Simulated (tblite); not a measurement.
## Geometry relaxation of C2H5OP

The run: geometry relaxation of C2H5OP. Method and program: GFN1-xTB, R-SCC, ALPB solvent acetone (tblite 0.8.0).

The geometry comes from this level: GFN2-xTB.

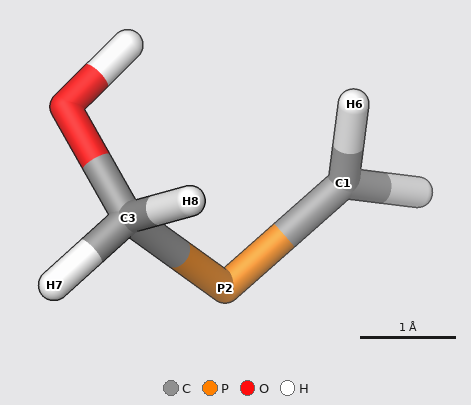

The input geometry (stick view, seen at a tilt; atoms are numbered from 1 in the order of the input).

**Input file (script.py)**
```python
import json
import numpy as np
from ase import Atoms
from ase.units import Bohr
from tblite.ase import TBLite
from ase.units import Debye
from ase.optimize import LBFGS

mol = Atoms(["C", "P", "C", "O", "H", "H", "H", "H", "H"], positions=Bohr * np.array([
    [-0.262653, 2.565813, -1.607873],
    [-0.823788, -0.415135, -2.434666],
    [0.514365, -2.077395, 0.433106],
    [-1.067960, -1.789892, 2.542022],
    [-0.867384, 4.081771, -2.823062],
    [0.704698, 3.132807, 0.098417],
    [0.609909, -4.105373, 0.062210],
    [2.434685, -1.379217, 0.814245],
    [-1.241852, -0.013360, 2.915602],
]))
start = mol.get_positions()

mol.calc = TBLite(method="GFN1-xTB", solvation=("alpb", "acetone"), verbosity=0)
opt = LBFGS(mol, trajectory="opt.traj", logfile="-")
done = opt.run(fmax=0.5, steps=400)
print("converged:", done, "after", opt.nsteps, "steps")
print(f"E: {mol.get_potential_energy():.6f} eV")
print(f"Dipole: {np.linalg.norm(mol.get_dipole_moment()) / Debye:.4f} D")
for a, q in zip(mol, mol.get_charges()):
    print(f"{a.symbol}{a.index + 1} {q:+.4f}")
print("Final positions (angstrom):")
for a in mol:
    print(f"{a.symbol:<2} {a.x:12.6f} {a.y:12.6f} {a.z:12.6f}")
print(f"largest displacement {np.linalg.norm(mol.positions - start, axis=1).max():.4f} angstrom")
json.dump(dict(energy=mol.get_potential_energy(), forces=mol.get_forces().tolist(), dipole=mol.get_dipole_moment().tolist(), charges=mol.get_charges().tolist(),
               symbols=mol.get_chemical_symbols(), start=start.tolist(), final=mol.positions.tolist(), success=bool(done)), open("results.json", "w"))
```

Machine: 1 thread of Intel Xeon @ 2.50GHz (Skylake/Cascade Lake), 189 GiB of memory available, shared host.

Run as:
```bash
python script.py
```

**Output**
```
Step     Time          Energy          fmax
LBFGS:    0 19:56:31     -386.315061        0.545738
LBFGS:    1 19:56:31     -386.322648        0.309322
converged: True after 1 steps
E: -386.322648 eV
Dipole: 2.2025 D
C1 -0.1357
P2 +0.0381
C3 +0.1609
O4 -0.5833
H5 +0.0509
H6 +0.0480
H7 +0.0309
H8 +0.0255
H9 +0.3647
Final positions (angstrom):
C     -0.138932     1.354931    -0.850925
P     -0.437756    -0.222508    -1.287797
C      0.275930    -1.100698     0.222492
O     -0.569529    -0.941670     1.347950
H     -0.458779     2.163156    -1.493963
H      0.373011     1.660812     0.052634
H      0.324723    -2.174082     0.032459
H      1.289423    -0.731182     0.431954
H     -0.658081    -0.008748     1.545196
largest displacement 0.0078 angstrom
```

**Trajectory as extended XYZ (Å, eV, eV/Å), 2 frames, from step=0 to step=1**
```
9
Properties=species:S:1:pos:R:3:forces:R:3 step=0 energy=-386.31506
C    -0.1390    1.3578   -0.8508    0.0040  -0.1987  -0.0053
P    -0.4359   -0.2197   -1.2884   -0.1278  -0.1980   0.0401
C     0.2722   -1.0993    0.2292    0.2618  -0.0972  -0.4689
O    -0.5651   -0.9472    1.3452   -0.3072   0.3850   0.1939
H    -0.4590    2.1600   -1.4939    0.0155   0.2223  -0.0044
H     0.3729    1.6578    0.0521    0.0071   0.2102   0.0388
H     0.3227   -2.1725    0.0329    0.1381  -0.1129  -0.0323
H     1.2884   -0.7298    0.4309    0.0731  -0.0932   0.0752
H    -0.6572   -0.0071    1.5429   -0.0645  -0.1175   0.1628
9
Properties=species:S:1:pos:R:3:forces:R:3 step=1 energy=-386.32265
C    -0.1389    1.3549   -0.8509   -0.0067  -0.0528  -0.0326
P    -0.4378   -0.2225   -1.2878   -0.1234  -0.1551   0.0177
C     0.2759   -1.1007    0.2225    0.0305  -0.0192  -0.0950
O    -0.5695   -0.9417    1.3479   -0.0508  -0.0345  -0.1902
H    -0.4588    2.1632   -1.4940    0.0442   0.0964   0.0676
H     0.3730    1.6608    0.0526   -0.0167   0.1647  -0.0169
H     0.3247   -2.1741    0.0325    0.1241  -0.1219  -0.0222
H     1.2894   -0.7312    0.4320    0.0767  -0.0896   0.0602
H    -0.6581   -0.0088    1.5452   -0.0778   0.2120   0.2114
```

**Key numbers**

```csv
quantity,value
outcome,converged
total energy,−14.197095 hartree
largest force,0.309 eV/Å
dipole moment,2.20 D
wall time,1.5 s
peak memory,0.09 GiB
```

Settings chosen away from the usual ones: fmax. These settings are looser than, or depart from, a standard set-up, so the numbers are not reference values for this system.
